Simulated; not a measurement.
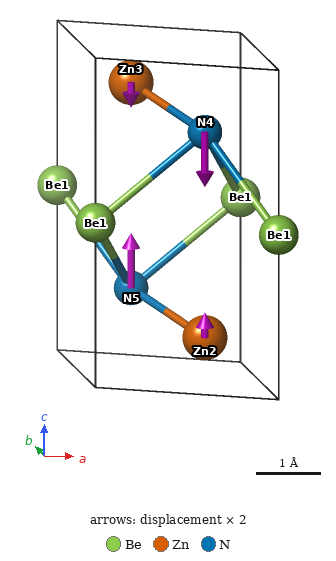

A relaxation of a crystal of BeZn2N2 (a generated structure, set up in P-3m1) (coarse preliminary run). The starting structure is drawn; purple arrows show the displacements (the part carried along by the change of the cell is left out), magnified 2 times.

A ball-and-stick model of the cell of the calculation, seen slightly off an axis.

Method: DFT PBE, scalar-relativistic, plane waves, PAW. Set-up: plane-wave cutoff 420 eV; k-point mesh 9 × 9 × 4; occupations gaussian; smearing width 0.1 eV; no spin polarisation; cell and atoms relaxed; force threshold 0.05 eV/Å; at most 80 steps.

### What happened in the run?

Over 8 accepted moves (10 points after the start) the energy falls by 558 meV per atom. The largest force component goes from 5.5 to 0.021 eV/Å. The pressure goes from 56.23 to −0.02 GPa. The SCF was repeated twice at an unchanged geometry on a basis and grid sized afresh for the cell, which shifted the energy by 9.5 meV per atom at most. The largest moves relative to the cell, 0.44 Å, are those of N4 and N5. N4 goes along −c. Largest moves by element: N 0.44 Å, Zn 0.20 Å. Be stays in place. The drawn cell changes as follows: a = b 3.054 → 3.150 Å (+3.1 %), c 5.308 → 5.818 Å (+9.6 %); the volume changes by +16.6 %. Some distances before and after: Zn2–N4 1.998 → 2.838 Å, Zn2–Zn3 2.292 → 2.714 Å, Zn2–N5 1.842 → 1.996 Å, Be1–N4 2.244 → 2.114 Å. Bonds break: Zn2–N4 (2.00 → 2.84 Å), Zn3–N5 (2.00 → 2.84 Å). Among the angles between lasting bonds that change: Zn3–N4–Zn3 112.0° → 104.2°, N4–Zn3–N4 112.0° → 104.2°. The space group stays P-3m1 (No. 164).

Time and hardware: the PBE cell relaxation behind this (5 atoms in its input) took 33 s of wall time on one thread (processor not recorded). The program was a development build.
